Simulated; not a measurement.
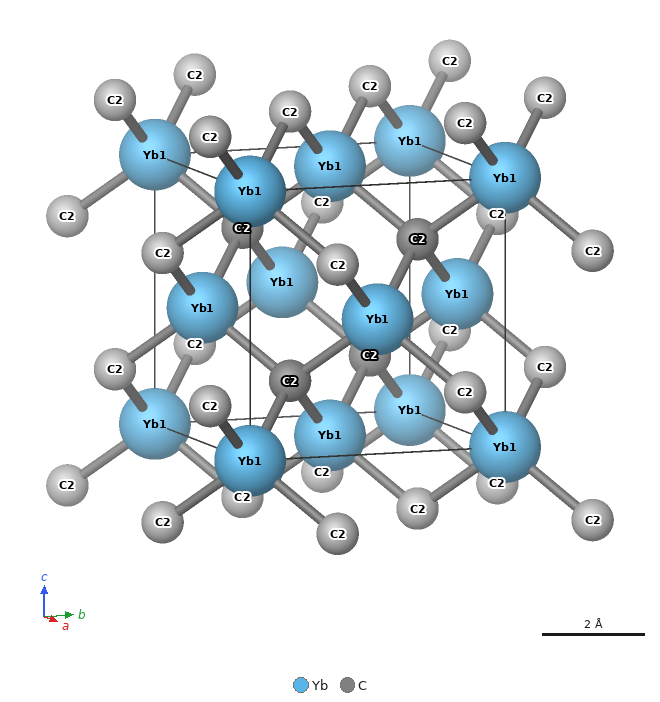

The input geometry (ball-and-stick view of the cell 4 times as large as that of the calculation, set on its symmetry axes, seen slightly off an axis; neighbours outside the cell are drawn fainter; atoms are numbered from 1 in the order of the input). An atom can appear more than once, as a periodic image. Near neighbours in the periodic cell (some may lie outside the picture): Yb has 4 C at 2.32 Å; C has 4 Yb at 2.32 Å.

## Run report: YbC, single-point calculation

System: YbC (F-43m, 2 atoms in the cell).
Method: DFT PBE+U, scalar-relativistic, plane waves, PAW, Ueff = 6 eV on Yb f, spin-polarised.

The structure was built on a prototype by a generator; it need not be a known phase. It belongs to a series of runs on one base structure; here: coarse mesh, to find the state of the open shells. Figures and captions count atoms from 1; the log counts them from 0 in places.

The input
```yaml
crystal:
  lattice:
    - [0.0, 2.678812873, 2.678812873]
    - [2.678812873, 0.0, 2.678812873]
    - [2.678812873, 2.678812873, 0.0]
  atoms:
    - { symbol: Yb, position: [0.0, 0.0, 0.0], spin: 1.0 }
    - { symbol: C, position: [0.25, 0.25, 0.25] }
basis:
  ecutwfc: 420
  ecutrho_ratio: 4
kpoints:
  mp_grid: { grid: [5, 5, 5] }
hamiltonian:
  xc: pbe
  hubbard: { sites: [{ species: Yb, l: f, u_eff: 6.0 }] }
scf:
  occupations: { method: gaussian, width: 0.05 }
output:
  forces: true
  stress: true
  eigenvalues: true
  populations: true
  hubbard: { sites: [{ species: Yb, l: f }] }
magnetization:
  spin_polarized: true
```

Command:
```bash
dft run input.yaml --threads 2 --pin off --max-ram 2662MiB --backend cpu --events-out ev --progress --plain --runs-dir out
```

What the program printed
```
Yb: projections on atomic orbitals take those of the free atom [Kr 4d10] 4f14 5s2 5p6 5d0 6s2, of charge +0.00 (hamiltonian.pseudopotentials.projection_atoms); the dataset's partial waves leave at most 1.5e-4 of an orbital's norm unspanned inside its sphere
C: projections on atomic orbitals take those of the free atom [He] 2s2 2p2, of charge +0.00 (hamiltonian.pseudopotentials.projection_atoms); the dataset's partial waves leave at most 3.7e-9 of an orbital's norm unspanned inside its sphere
Engine: dft, aarch64-unknown-linux-gnu
Pseudopotentials: kind: paw
Pseudopotential: Yb, paw, valence charge 24, recommended cutoff 420 eV (normal), Yb.paw
Pseudopotential: C, paw, valence charge 4, recommended cutoff 420 eV (normal), C.paw
Functional definition: PBE
  parameter kappa = 0.804
  parameter beta = 0.06672455060314922
  exchange = pbe_x(kappa = kappa, mu = beta*pi^2/3)
  correlation = pbe_c(beta = beta)
Crystal: 2 atoms, lattice volume = 38.447 Å³
Basis set: ecut = 420 eV, 749 PW (Γ), exchange–correlation on 54×54×54 points (8 copies of the dense FFT grid, shifted against one another)
Bands: 21, of which v1, the nominal top of the filled ones, is band 14 counted from 1 (13 counted from 0)
Symmetry: 24 space group operations
Space group: F-43m (ITA 216), of the structure as read, at distance tolerance 3.4e-5 Å
Magnetic group: BNS 216.74 (UNI 1576), of the structure as read, at distance tolerance 3.4e-5 Å
k-points: 10 of 125 (time reversal used)
Non-local potential: Yb, projectors of the file, l = 0: 3, l = 1: 2, l = 2: 2, l = 3: 3
Non-local potential: C, projectors of the file, l = 0: 2, l = 1: 2, l = 2: 1
PAW form: soft (Blöchl's): semilocal exchange-correlation on the pseudo side does not see the compensation charge
PAW one-centre angular grid: Yb, 590 points (default); XC on 64 Gauss nodes
PAW one-centre angular grid: C, 110 points (default); XC on 64 Gauss nodes
Initial density: superposition of atomic densities (chi_scale 0.1, normalization cell)
Initial wavefunctions: pseudopotential atomic-orbital guess
Functional: x = pbe(κ = 0.804, μ = 0.2195149727645171), c = pbe(β = 0.06672455060314922)
SCF iter   1: F=—  HF=-14044.784670 eV  |F-HF|=—  |Δ(HF+E_count)|=         —  Δρ=7.64e-2 (↑7.55e-2 ↓7.64e-2)  dr2=1.19e1  dr2_m=3.41e-4  M=1.001 μB ∫|m|=1.001 μB  β_m=0.30  ethr=3.10e-3  ⟨swp⟩=5.2  Hψ=2002  notcnv=0
preconditioner: auto → none  [insulator: Δε(μ)=0.114 eV  Ē_g=14.735 eV  σ=0.050 eV  W_gap=0.73  n_scr=14 (ndim 8)  ℏωp=30.5 eV  f_vac=0.000  D(μ)=3.20/eV (n_scr^D=26)  ε∞_Penn≈5.3]
SCF iter   2: F=—  HF=-14042.938397 eV  |F-HF|=—  |Δ(HF+E_count)|=    1.85e0  Δρ=1.76e-2 (↑1.73e-2 ↓1.76e-2)  dr2=1.72e-1  dr2_m=3.91e-2  M=0.870 μB ∫|m|=0.871 μB  β_m=0.29  ethr=3.10e-3  ⟨swp⟩=3.3  Hψ=1194  notcnv=0
SCF iter   3: F=—  HF=-14042.871778 eV  |F-HF|=—  |Δ(HF+E_count)|=   6.66e-2  Δρ=1.58e-2 (↑1.58e-2 ↓9.25e-3)  dr2=1.21e-1  dr2_m=1.03e-2  M=0.911 μB ∫|m|=0.911 μB  β_m=0.41  ethr=6.15e-4  ⟨swp⟩=2.6  Hψ=1007  notcnv=0
SCF iter   4: F=—  HF=-14042.985433 eV  |F-HF|=—  |Δ(HF+E_count)|=   1.14e-1  Δρ=9.59e-3 (↑6.02e-3 ↓9.59e-3)  dr2=7.71e-2  dr2_m=2.62e-3  M=0.995 μB ∫|m|=0.995 μB  β_m=0.48  ethr=4.33e-4  ⟨swp⟩=3.0  Hψ=889  notcnv=0
SCF iter   5: F=—  HF=-14043.093861 eV  |F-HF|=—  |Δ(HF+E_count)|=   1.08e-1  Δρ=7.98e-3 (↑1.94e-3 ↓7.98e-3)  dr2=1.58e-2  dr2_m=7.33e-3  M=1.029 μB ∫|m|=1.029 μB  β_m=0.74  ethr=2.75e-4  ⟨swp⟩=3.7  Hψ=876  notcnv=0
SCF iter   6: F=—  HF=-14043.136937 eV  |F-HF|=—  |Δ(HF+E_count)|=   4.31e-2  Δρ=1.83e-3 (↑3.64e-4 ↓1.83e-3)  dr2=7.81e-4  dr2_m=3.16e-4  M=1.031 μB ∫|m|=1.031 μB  β_m=0.68  ethr=5.66e-5  ⟨swp⟩=2.9  Hψ=1059  notcnv=0
SCF iter   7: F=—  HF=-14043.139184 eV  |F-HF|=—  |Δ(HF+E_count)|=   2.25e-3  Δρ=1.23e-3 (↑1.16e-4 ↓1.23e-3)  dr2=4.75e-4  dr2_m=1.40e-4  M=1.030 μB ∫|m|=1.031 μB  β_m=0.80  ethr=2.79e-6  ⟨swp⟩=2.9  Hψ=825  notcnv=0
SCF iter   8: F=—  HF=-14041.999950 eV  |F-HF|=—  |Δ(HF+E_count)|=         —  Δρ=1.50e-1 (↑1.01e-1 ↓1.50e-1)  dr2=1.11e0  dr2_m=5.50e0  M=-0.903 μB ∫|m|=0.903 μB  β_m=0.80  ethr=1.70e-6  ⟨swp⟩=2.0  Hψ=710  notcnv=0
Mixer restart at iter 8: flushing history
SCF iter   9: F=—  HF=-14044.013361 eV  |F-HF|=—  |Δ(HF+E_count)|=    2.01e0  Δρ=7.69e-2 (↑7.69e-2 ↓3.07e-2)  dr2=3.20e0  dr2_m=5.13e-1  M=-1.220 μB ∫|m|=1.221 μB  β_m=0.86  ethr=1.70e-6  ⟨swp⟩=7.5  Hψ=2501  notcnv=0
SCF iter  10: F=—  HF=-14052.762591 eV  |F-HF|=—  |Δ(HF+E_count)|=    8.75e0  Δρ=1.66e-1 (↑1.66e-1 ↓8.56e-2)  dr2=2.36e1  dr2_m=8.20e-1  M=-0.302 μB ∫|m|=0.308 μB  β_m=0.55  ethr=1.70e-6  ⟨swp⟩=5.9  Hψ=2337  notcnv=0  recentre
SCF iter  11: F=—  HF=-14042.692805 eV  |F-HF|=—  |Δ(HF+E_count)|=    1.01e1  Δρ=1.80e-2 (↑1.80e-2 ↓4.98e-3)  dr2=1.21e-1  dr2_m=2.81e-2  M=-1.054 μB ∫|m|=1.055 μB  β_m=0.78  ethr=1.70e-6  ⟨swp⟩=8.8  Hψ=2788  notcnv=0
SCF iter  12: F=—  HF=-14042.908893 eV  |F-HF|=—  |Δ(HF+E_count)|=   2.16e-1  Δρ=1.16e-2 (↑3.76e-3 ↓1.16e-2)  dr2=2.54e-2  dr2_m=1.86e-2  M=-1.222 μB ∫|m|=1.225 μB  β_m=0.78  ethr=1.70e-6  ⟨swp⟩=6.2  Hψ=2135  notcnv=0
SCF iter  13: F=—  HF=-14042.929590 eV  |F-HF|=—  |Δ(HF+E_count)|=   2.07e-2  Δρ=5.59e-3 (↑1.54e-3 ↓5.59e-3)  dr2=1.33e-2  dr2_m=2.11e-3  M=-1.249 μB ∫|m|=1.256 μB  β_m=0.89  ethr=1.70e-6  ⟨swp⟩=3.2  Hψ=1351  notcnv=0
SCF iter  14: F=—  HF=-14042.921712 eV  |F-HF|=—  |Δ(HF+E_count)|=   7.88e-3  Δρ=1.04e-3 (↑8.47e-4 ↓1.04e-3)  dr2=6.30e-4  dr2_m=2.10e-4  M=-1.266 μB ∫|m|=1.276 μB  β_m=0.78  ethr=1.70e-6  ⟨swp⟩=2.9  Hψ=956  notcnv=0
SCF iter  15: F=—  HF=-14042.922759 eV  |F-HF|=—  |Δ(HF+E_count)|=   1.05e-3  Δρ=2.68e-3 (↑6.37e-4 ↓2.68e-3)  dr2=2.86e-3  dr2_m=5.36e-4  M=-1.241 μB ∫|m|=1.251 μB  β_m=0.56  ethr=1.70e-6  ⟨swp⟩=2.5  Hψ=825  notcnv=0  recentre
Symmetry: 4 space group operations
k-points: 27 of 125 (time reversal used)
Initial density: handed on by an earlier stage of this run
SCF iter   1: F=—  HF=-14043.142063 eV  |F-HF|=—  |Δ(HF+E_count)|=         —  Δρ=1.93e-2 (↑4.73e-4 ↓1.93e-2)  dr2=2.07e-2  dr2_m=3.33e-2  M=1.034 μB ∫|m|=1.046 μB  ethr=3.57e-6  ⟨swp⟩=8.3  Hψ=7914  notcnv=0  defer=21
iteration 1: the SCF starts in the orbital order of the open f shells that the search before it chose, by its bands or by converging an SCF in each of two, with that order's moments; the next order that was found lies 217 meV higher
preconditioner: auto → none  [insulator: Δε(μ)=0.141 eV  Ē_g=15.698 eV  σ=0.050 eV  W_gap=0.77  n_scr=14 (ndim 8)  ℏωp=30.5 eV  f_vac=0.005  D(μ)=2.93/eV (n_scr^D=26)  ε∞_Penn≈4.8]
SCF iter   2: F=—  HF=-14043.150570 eV  |F-HF|=—  |Δ(HF+E_count)|=   8.51e-3  Δρ=2.15e-3 (↑1.69e-3 ↓2.15e-3)  dr2=5.41e-3  dr2_m=9.57e-5  M=1.037 μB ∫|m|=1.052 μB  β_m=0.30  ethr=3.57e-6  ⟨swp⟩=3.3  Hψ=3680  notcnv=0
SCF iter   3: F=—  HF=-14043.148437 eV  |F-HF|=—  |Δ(HF+E_count)|=   2.13e-3  Δρ=8.03e-4 (↑5.45e-4 ↓8.03e-4)  dr2=4.51e-4  dr2_m=5.19e-5  M=1.036 μB ∫|m|=1.051 μB  β_m=0.27  ethr=3.57e-6  ⟨swp⟩=3.0  Hψ=2894  notcnv=0  defer=107
SCF iter   4: F=—  HF=-14043.148277 eV  |F-HF|=—  |Δ(HF+E_count)|=   1.60e-4  Δρ=4.04e-4 (↑4.04e-4 ↓1.48e-4)  dr2=1.35e-5  dr2_m=2.01e-5  M=1.037 μB ∫|m|=1.052 μB  β_m=0.53  ethr=1.61e-6  ⟨swp⟩=2.2  Hψ=1934  notcnv=0  defer=88
SCF iter   5: F=—  HF=-14043.148291 eV  |F-HF|=—  |Δ(HF+E_count)|=   1.36e-5  Δρ=8.38e-5 (↑7.57e-5 ↓8.38e-5)  dr2=3.25e-6  dr2_m=1.49e-6  M=1.037 μB ∫|m|=1.053 μB  β_m=0.52  ethr=4.83e-8  ⟨swp⟩=2.2  Hψ=1759  notcnv=0  defer=88
SCF iter   6: F=—  HF=-14043.148291 eV  |F-HF|=—  |Δ(HF+E_count)|=   6.17e-7  Δρ=3.35e-5 (↑3.35e-5 ↓3.32e-5)  dr2=2.04e-7  dr2_m=3.40e-7  M=1.037 μB ∫|m|=1.053 μB  β_m=0.53  ethr=1.16e-8  ⟨swp⟩=2.0  Hψ=1626  notcnv=0  defer=88
SCF iter   7: F=—  HF=-14043.148291 eV  |F-HF|=—  |Δ(HF+E_count)|=   1.95e-7  Δρ=2.54e-5 (↑1.54e-5 ↓2.54e-5)  dr2=8.50e-8  dr2_m=1.35e-7  M=1.037 μB ∫|m|=1.053 μB  β_m=0.72  ethr=3.57e-10  ⟨swp⟩=9.6  Hψ=6256  notcnv=0
iter 8 did not close the SCF: its close was put off for a magnetic moment that had not settled (scf_convergence_deferred on its scf_iter line)
SCF iter   8: F=-14043.148292 eV  HF=-14043.148292 eV  |F-HF|=8.14e-9  |Δ(HF+E_count)|=   2.12e-7  Δρ=4.77e-6 (↑4.52e-6 ↓4.77e-6)  dr2=1.04e-9  dr2_m=7.16e-9  M=1.037 μB ∫|m|=1.053 μB  β_m=0.79  ethr=3.03e-10  ⟨swp⟩=5.8  Hψ=5090  notcnv=0
SCF iter   9: F=-14043.148292 eV  HF=-14043.148292 eV  |F-HF|=1.71e-9  |Δ(HF+E_count)|=   1.49e-8  Δρ=1.80e-6 (↑1.50e-6 ↓1.80e-6)  dr2=2.75e-10  dr2_m=8.63e-10  M=1.038 μB ∫|m|=1.053 μB  ethr=3.71e-12  ⟨swp⟩=2.2  Hψ=4159  notcnv=0
SCF 1 converged in 9 iterations: F = -14043.148292 eV  dr2 = 2.75e-10
  greatest PAW one-centre occupation: 0.998 electrons in one spin orbital (limit 2), on the Yb atom at site 0 (counted from 0), in its partial waves of l = 0
SCF converged after 24 iterations (15 of them in the search for the orbital order of the open f shells)
Magnetization: 1.0375 μB (14.5188 up, 13.4812 down)
Absolute magnetization: 1.0511 μB (∫|ρ↑−ρ↓|, with the PAW one-centre terms)
Spin contamination: 0.0016 ħ² per cell (⟨S²⟩ above its minimum at these occupations)
Per-site moments (μB) at R_I (Å): [(0.98202990253127, 0.9569670000011457), (0.027933858230213455, 0.9569670000011457)]
Free energy (F): -14043.148292 eV
Harris-Foulkes:  -14043.148292 eV  (|F-HF|=1.71e-9)
Internal energy: -14043.146004 eV  (E = F + TS)
E sigma→0 (E₀):  -14043.147148 eV
Entropy (-TS):   -0.002288 eV (-1.144 meV/atom)
Fermi energy:    10.236861 eV
--- Per-component energies (eV) ---
  E_band       = -59.916517
  E_kinetic    = 459.888488
  E_local      = -6168.479585  (includes V_loc(G=0)·N_el)
  E_nonlocal   = 520.473844
  E_hartree    = 2639.544353
  E_xc         = -220.078216
  E_vxc        = -274.199297  (∫ρ·V_xc dr)
  E_hubbard    = 0.199242  (on-site DFT+U / exact-exchange correction)
  E_vhub       = -38.578706  (the Hubbard potential's part of the band-sum identity)
  E_paw        = -7420.262168  (= ΣΔE_a)
  E_vpaw       = 161.889131  (= ΣTr[D̂ρ^β])
  E_aug_tail   = 0.000009  (compensation charges beyond the density's cutoff)
  E_ewald      = -3854.431972
  E_smearing   = -0.002288  (= −TS)
  E_closure    = 0.000000  (closes the sum)
  Σ components = -14043.148292   (vs F -14043.148292, Δ=0.00e0)
--- Forces (eV/Å), atoms counted from 1 ---
  atom   1  Yb     0.00000000     0.01650183     0.00000000
  atom   2  C     -0.00000000    -0.01648398    -0.00000000
  max |Σ_I F_I| component: 1.78e-5 eV/Å
--- Stress (GPa, compression-positive) ---
       -2.618855      -0.000000      -0.439885
        0.000000      -2.344856       0.000000
       -0.439885       0.000000      -2.618855
  P = ⅓ Tr σ = -2.5275 GPa (-25.275 kbar)
--- Band table (eV; the first three rows and the last of 54) ---
  k-point 0 ↑: bands = ["-42.2466", "-13.9283", "-13.9207", "-13.9132", "0.7959", "2.9195", "4.0947", "4.1387", "4.1659", "4.2571", "4.3028", "4.3316", "9.3318", "9.3844", "9.3851", "13.6331", "15.5750", "15.6088", "19.5877", "19.6857", "19.7082"]
  k-point 1 ↑: bands = ["-42.2427", "-14.0270", "-13.9375", "-13.9356", "1.2243", "2.9273", "4.1022", "4.1300", "4.1505", "4.2549", "4.3000", "4.3603", "8.7320", "9.5495", "9.6026", "15.0042", "15.2234", "15.2575", "19.0210", "20.0487", "20.1555"]
  k-point 2 ↑: bands = ["-42.2364", "-14.1953", "-13.9619", "-13.9597", "1.9052", "2.9406", "4.0958", "4.1273", "4.1487", "4.2658", "4.2982", "4.3625", "8.4652", "9.7906", "9.8426", "15.4822", "15.7081", "15.7347", "17.4038", "18.6918", "18.7849"]
  k-point 26 ↓: bands = ["-41.7993", "-13.8967", "-13.7703", "-13.7099", "2.5359", "4.5361", "4.5536", "4.6323", "4.9511", "5.0087", "5.0238", "8.2260", "10.3759", "10.7485", "11.0638", "12.4609", "15.6436", "16.4104", "18.5372", "18.7074", "21.9620"]
Occupation matrices written to [file]
--- Löwdin populations: 2 sites ---
  site symbol       q [e]    m [muB]
     0     Yb     23.5452     0.9873
     1      C      4.3991     0.0435
  spilling = 0.001987 (of n_electrons = 28.000000)
--- Occupation matrices: 1 shell (run DFT+U table (all-electron-ortho-atomic); ε = 3.28e-3) ---
  Yb0 f_4F: site group Td (-43m)
  Yb0 f_4F up     Tr n = 6.9793  λ = 0.996 0.997 0.997 0.997 0.997 0.997 0.997  [7× z3 0.14 (T1 0.43) T1(0.43)]
  Yb0 f_4F dn     Tr n = 6.0131  λ = 0.030 0.996 0.997 0.997 0.997 0.998 0.998  [z3 0.47 (T2 0.94) T2(0.94) | 6× yz2 0.17 (T1 0.49) T1(0.49)]
  Tr n, λ and their labels are of the run-group-symmetrised matrices; stabiliser: 4 of 48 elements of G0×{1,Θ} (closed), max defect 3.8e-15 at τ = 7.0e-4
```

File populations.tsv
```
# site	symbol	l	j	q_up	q_dn
# orbitals = lowdin
# n_electrons = 28.000000
# spilling = 0.001987
# projection_atom_Yb: [Kr 4d10] 4f14 5s2 5p6 5d0 6s2
# projection_atom_C: [He] 2s2 2p2
0	Yb	0_5S	-	0.971195	0.971609
0	Yb	0_6S	-	0.192331	0.191941
0	Yb	1_5P	-	2.971837	2.971028
0	Yb	2_5D	-	1.146249	1.121321
0	Yb	3_4F	-	6.984667	6.023059
1	C	0_2S	-	0.648330	0.647251
1	C	1_2P	-	1.572966	1.530590
```

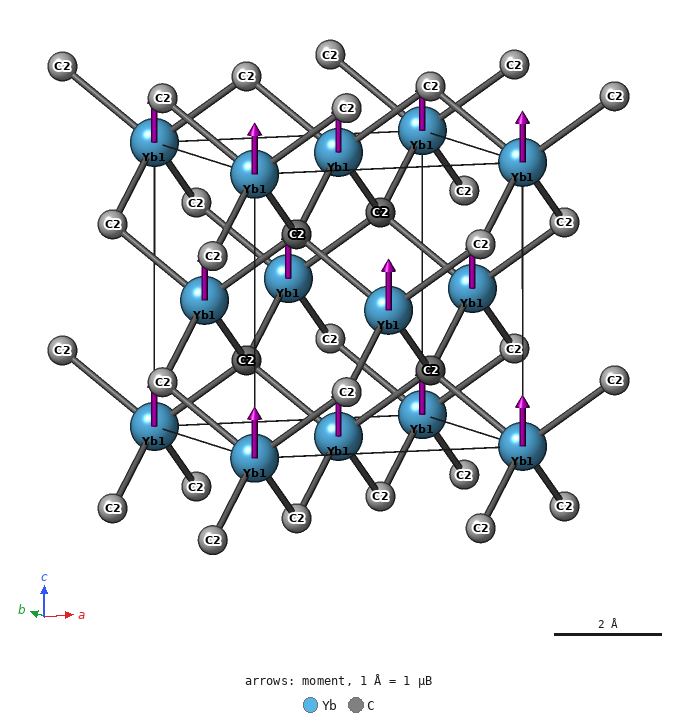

Magnetic moments of the sites as pink arrows (ball-and-stick view of the cell 4 times as large as that of the calculation, set on its symmetry axes, seen slightly off an axis; neighbours outside the cell are drawn fainter; atoms are numbered from 1 in the order of the input); small moments hardly show. The run is collinear, so the axis drawn is arbitrary. Site moments: Yb1 (0.98 μB). They are counted near the atoms and needn't add up to the moment of the cell.

Key numbers

- outcome: converged
- space group (tolerance 0.01 Å): F-43m (216)
- electrons treated: 28
- free energy: −14043.1483 eV
- Fermi energy: 10.237 eV
- gap on the k-point mesh: none (metallic)
- net moment of the cell: 1.04 μB
- integrated absolute moment: 1.05 μB
- pressure: −2.53 GPa
- largest force (length of the vector): 0.017 eV/Å
- hardware: 2 threads of Arm Neoverse V2, 24 GiB of memory available, shared host
- wall time: 8.8 s (CPU time 16 s)
- peak memory: 0.38 GiB

Remarks

DFT+U on an f shell has many self-consistent states, and spin–orbit coupling is left out here.
